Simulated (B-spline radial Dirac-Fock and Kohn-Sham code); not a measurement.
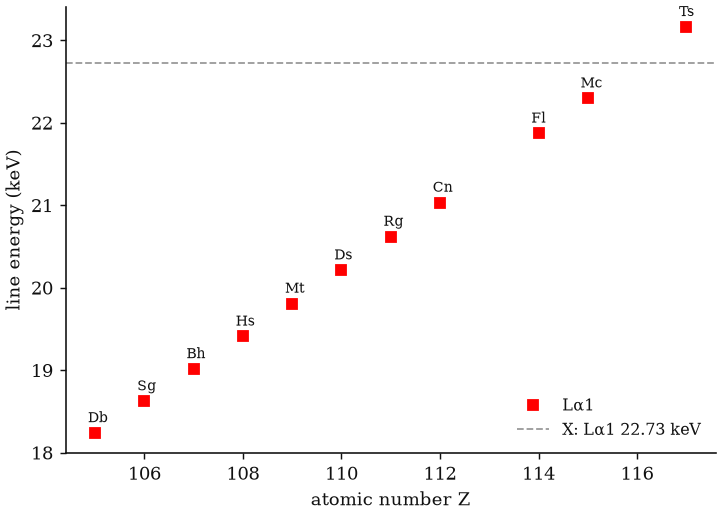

A Moseley plot: X-ray line energies of free neutral atoms against atomic number. Computed with a B-spline radial atomic code: Dirac–Fock ΔSCF (average of configuration, Fermi nucleus, Breit and QED terms, no correlation).

Question: The dashed line marks the Lα1 energy of an element X that is left out of the plot. Which element is it?

Answer: Livermorium, Z = 116: Lα1 = 22.73 keV falls between Mc (22.30 keV) and Ts (23.16 keV), and √E is nearly linear in Z.
